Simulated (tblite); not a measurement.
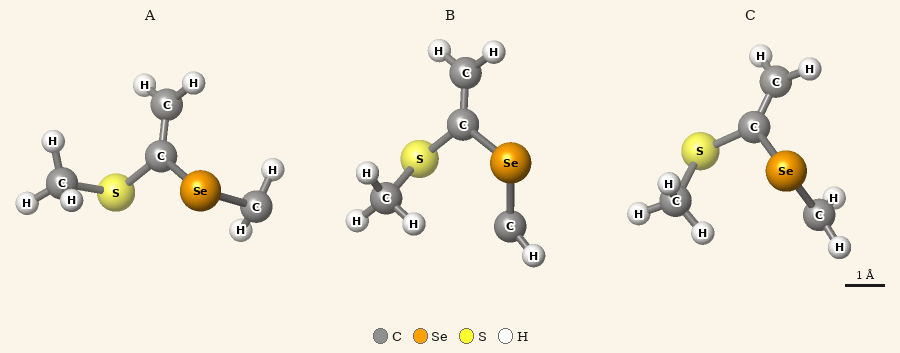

3 geometries from one relaxation of C$_{4}$H$_{7}$SSe (multiplicity 2), in shuffled order. The picture is a ball-and-stick view, seen face on.

Level of theory: tblite 0.8.0, GFN2-xTB geometry optimisation, gas phase. 

Q: Order the frames from highest to lowest energy.

A: A, C, B. They are steps 0, 121, 201, at +0.943 eV, +0.078 eV relative to the last. An H atom moves most after the best rigid fit: 2.36 Å. Largest moves by element: H 2.36 Å, C 1.29 Å, S 0.89 Å, Se 0.85 Å. Some distances before and after: C–Se 1.952 → 1.826 Å, C–Se 1.904 → 1.938 Å, C–H 1.108 → 1.076 Å, C–S 1.796 → 1.768 Å. Among the angles between lasting bonds that change: C–Se–C 92.0° → 101.1°, Se–C–H 109.3° → 118.1°, H–C–H 110.0° → 118.4°. Groups turn about C–Se by about 70°, C–S by about 35°. After 201 geometry steps the energy has fallen by 0.943 eV. The run took 2.5 s on 1 thread of AMD EPYC, with other jobs on the host.
